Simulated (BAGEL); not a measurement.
# HF/STO-3G (density fitting with cc-pvqz-jkfit) run of C5H11N (cyclopentylamine)

Aim: the vertical singlet–triplet gap of C5H11N (cyclopentylamine) at HF/STO-3G (density fitting with cc-pvqz-jkfit), from 2 runs. 

The calculation is run with BAGEL 1.2.2.

3 further runs of the same task are left out: 3 set aside as unsound or not needed.

## 1. Starting point

C5H11N: 17 atoms, total charge 0, spin state singlet. As SMILES, `NC1CCCC1`. The shape is that of a PBE0-D4/def2-TZVP optimisation. This is one conformer, not always the lowest.

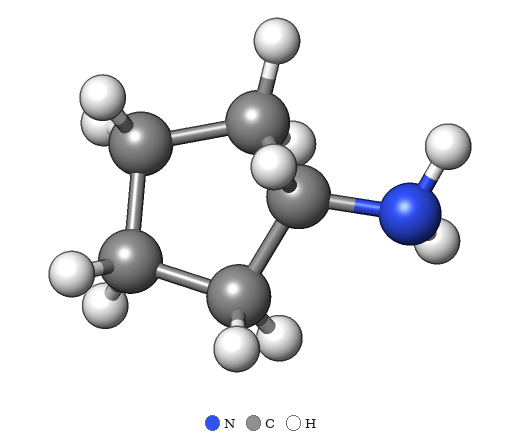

The structure, seen from a chosen angle (nitrogen blue, carbon grey, hydrogen white).

## 2. A single-point energy at HF/STO-3G (density fitting with cc-pvqz-jkfit)

input.json reads:

```json
{ "bagel" : [

{
  "title" : "molecule",
  "basis" : "sto-3g",
  "df_basis" : "cc-pvqz-jkfit",
  "angstrom" : "true",
  "geometry" : [
    { "atom" : "N", "xyz" : [       0.078430,      -1.999880,       1.073150 ] },
    { "atom" : "C", "xyz" : [       0.284580,      -0.628120,       0.655630 ] },
    { "atom" : "C", "xyz" : [       0.798810,      -0.371370,      -0.762480 ] },
    { "atom" : "C", "xyz" : [       0.561930,       1.121590,      -0.962150 ] },
    { "atom" : "C", "xyz" : [      -0.726990,       1.432220,      -0.165450 ] },
    { "atom" : "C", "xyz" : [      -1.006610,       0.184610,       0.686010 ] },
    { "atom" : "H", "xyz" : [       0.946390,      -2.520460,       1.038300 ] },
    { "atom" : "H", "xyz" : [      -0.568200,      -2.461000,       0.442180 ] },
    { "atom" : "H", "xyz" : [       0.996070,      -0.178700,       1.361310 ] },
    { "atom" : "H", "xyz" : [       0.191390,      -0.957200,      -1.464080 ] },
    { "atom" : "H", "xyz" : [       1.841340,      -0.669270,      -0.902090 ] },
    { "atom" : "H", "xyz" : [       1.402910,       1.685630,      -0.548810 ] },
    { "atom" : "H", "xyz" : [       0.483790,       1.402360,      -2.014090 ] },
    { "atom" : "H", "xyz" : [      -1.564690,       1.649430,      -0.831030 ] },
    { "atom" : "H", "xyz" : [      -0.591440,       2.317620,       0.459040 ] },
    { "atom" : "H", "xyz" : [      -1.800200,      -0.419720,       0.231070 ] },
    { "atom" : "H", "xyz" : [      -1.327510,       0.412290,       1.703480 ] }
  ]
},

{ "title" : "hf" },

{ "title" : "print", "file" : "orbitals.molden", "orbitals" : "true" }

]}
```

On the command line:

```
$ BAGEL_NUM_THREADS=1 BAGEL input.json > input.out
```

Output:

```text
* using 1 threads per process

  ===============================================================
  ===============================================================

  *** Geometry ***

  { "atom" : "N", "xyz" : [      0.148211,     -3.779225,      2.027960 ] },
  { "atom" : "C", "xyz" : [      0.537778,     -1.186975,      1.238961 ] },
  { "atom" : "C", "xyz" : [      1.509532,     -0.701788,     -1.440878 ] },
  { "atom" : "C", "xyz" : [      1.061894,      2.119498,     -1.818200 ] },
  { "atom" : "C", "xyz" : [     -1.373812,      2.706504,     -0.312655 ] },
  { "atom" : "C", "xyz" : [     -1.902217,      0.348862,      1.296371 ] },
  { "atom" : "H", "xyz" : [      1.788418,     -4.762979,      1.962103 ] },
  { "atom" : "H", "xyz" : [     -1.073742,     -4.650616,      0.835599 ] },
  { "atom" : "H", "xyz" : [      1.882300,     -0.337694,      2.572503 ] },
  { "atom" : "H", "xyz" : [      0.361675,     -1.808846,     -2.766710 ] },
  { "atom" : "H", "xyz" : [      3.479628,     -1.264737,     -1.704703 ] },
  { "atom" : "H", "xyz" : [      2.651116,      3.185379,     -1.037101 ] },
  { "atom" : "H", "xyz" : [      0.914231,      2.650076,     -3.806078 ] },
  { "atom" : "H", "xyz" : [     -2.956836,      3.116971,     -1.570419 ] },
  { "atom" : "H", "xyz" : [     -1.117660,      4.379667,      0.867460 ] },
  { "atom" : "H", "xyz" : [     -3.401885,     -0.793156,      0.436659 ] },
  { "atom" : "H", "xyz" : [     -2.508630,      0.779115,      3.219111 ] },

  Number of auxiliary basis functions:     1197

  Since a DF basis is specified, we compute 2- and 3-index integrals:
    o Being stored without compression. Storage requirement is 0.016 GB

  Number of basis functions:       41
  Number of electrons      :       48

    * METHOD: MOLECULE                             1.65

  *** RHF ***

  === Nuclear Repulsion ===
   255.4509914450

      * DIIS with orbital gradients will be used.

  === RHF iteration (sto-3g) ===
      0       -247.15239403          0.00827889           0.11
      1       -247.19826100          0.00210592           0.11
      2       -247.20131910          0.00055142           0.11
      3       -247.20158233          0.00005262           0.11
      4       -247.20158689          0.00001502           0.11
      5       -247.20158729          0.00000216           0.11
      6       -247.20158730          0.00000044           0.11
      7       -247.20158730          0.00000007           0.11
      8       -247.20158730          0.00000002           0.11
      9       -247.20158730          0.00000001           0.11
    * SCF iteration converged.

    * Permanent dipole moment:
           (   -0.196786,    -0.000380,     0.514358) a.u.

    * METHOD: HF                                   1.34

    * METHOD: PRINT                                0.00

  ===============================================================
```

It took 3.3 s on 1 thread of Arm Neoverse V2, shared host; peak memory 0.14 GiB.

## 3. The triplet at the same level

input.json reads:

```json
{ "bagel": [

{
  "title": "molecule",
  "basis": "sto-3g",
  "df_basis": "cc-pvqz-jkfit",
  "angstrom": "true",
  "geometry": [
    { "atom": "N", "xyz": [    0.078430,   -1.999880,    1.073150 ] },
    { "atom": "C", "xyz": [    0.284580,   -0.628120,    0.655630 ] },
    { "atom": "C", "xyz": [    0.798810,   -0.371370,   -0.762480 ] },
    { "atom": "C", "xyz": [    0.561930,    1.121590,   -0.962150 ] },
    { "atom": "C", "xyz": [   -0.726990,    1.432220,   -0.165450 ] },
    { "atom": "C", "xyz": [   -1.006610,    0.184610,    0.686010 ] },
    { "atom": "H", "xyz": [    0.946390,   -2.520460,    1.038300 ] },
    { "atom": "H", "xyz": [   -0.568200,   -2.461000,    0.442180 ] },
    { "atom": "H", "xyz": [    0.996070,   -0.178700,    1.361310 ] },
    { "atom": "H", "xyz": [    0.191390,   -0.957200,   -1.464080 ] },
    { "atom": "H", "xyz": [    1.841340,   -0.669270,   -0.902090 ] },
    { "atom": "H", "xyz": [    1.402910,    1.685630,   -0.548810 ] },
    { "atom": "H", "xyz": [    0.483790,    1.402360,   -2.014090 ] },
    { "atom": "H", "xyz": [   -1.564690,    1.649430,   -0.831030 ] },
    { "atom": "H", "xyz": [   -0.591440,    2.317620,    0.459040 ] },
    { "atom": "H", "xyz": [   -1.800200,   -0.419720,    0.231070 ] },
    { "atom": "H", "xyz": [   -1.327510,    0.412290,    1.703480 ] }
  ]
},
{
  "title": "uhf",
  "nopen": 2
},
{
  "title": "print",
  "file": "orbitals.molden",
  "orbitals": "true"
}

]}
```

On the command line:

```
$ BAGEL_NUM_THREADS=1 BAGEL input.json > input.out
```

Output:

```text
* using 1 threads per process

  ===============================================================
  ===============================================================

  *** Geometry ***

  { "atom" : "N", "xyz" : [      0.148211,     -3.779225,      2.027960 ] },
  { "atom" : "C", "xyz" : [      0.537778,     -1.186975,      1.238961 ] },
  { "atom" : "C", "xyz" : [      1.509532,     -0.701788,     -1.440878 ] },
  { "atom" : "C", "xyz" : [      1.061894,      2.119498,     -1.818200 ] },
  { "atom" : "C", "xyz" : [     -1.373812,      2.706504,     -0.312655 ] },
  { "atom" : "C", "xyz" : [     -1.902217,      0.348862,      1.296371 ] },
[... 9 lines of this table left out ...]
  { "atom" : "H", "xyz" : [     -3.401885,     -0.793156,      0.436659 ] },
  { "atom" : "H", "xyz" : [     -2.508630,      0.779115,      3.219111 ] },

  Number of auxiliary basis functions:     1197

  Since a DF basis is specified, we compute 2- and 3-index integrals:
    o Being stored without compression. Storage requirement is 0.016 GB

  Number of basis functions:       41
  Number of electrons      :       48

    * METHOD: MOLECULE                             1.64

  *** Open-shell HF ***

  === Nuclear Repulsion ===
   255.4509914450

      * DIIS with orbital gradients will be used.

  === UHF iteration (sto-3g) ===
      0       -246.58157837          0.01584950           0.22
      1       -246.66690251          0.00871311           0.22
      2       -246.69954263          0.00387738           0.22
      3       -246.72120932          0.00382109           0.22
      4       -246.73646431          0.00226766           0.22
      5       -246.74676403          0.00095414           0.22
[... 20 lines of this table left out ...]
     26       -246.75194342          0.00000002           0.22
     27       -246.75194342          0.00000001           0.22
    * SCF iteration converged.

    * S^2 (UHF) is 2.0136

    * Permanent dipole moment:
           (   -0.026401,     1.392745,    -0.266016) a.u.

    * METHOD: UHF                                  6.41

    * METHOD: PRINT                                0.00

  ===============================================================
```

Run time: 8.4 s. Hardware: 1 thread of Arm Neoverse V2, shared host; peak memory 0.14 GiB.

## 4. Summary of results

At HF/STO-3G (density fitting with cc-pvqz-jkfit):

```
                                        quantity          value
                           singlet: total energy  -247.20159 Eh
                          singlet: dipole moment         1.40 D
                            singlet: HOMO energy       -8.39 eV
                            singlet: LUMO energy       14.95 eV
                          singlet: HOMO–LUMO gap       23.35 eV
                           triplet: total energy  -246.75194 Eh
                          triplet: dipole moment         3.60 D
                                   triplet: ⟨S²⟩          2.014
vertical energy of the triplet above the singlet      12.235 eV
```

**Reading.** At this shape the triplet lies 12.24 eV (282 kcal/mol) above the singlet. In a minimal basis such a difference can be off by several eV, whatever the method.
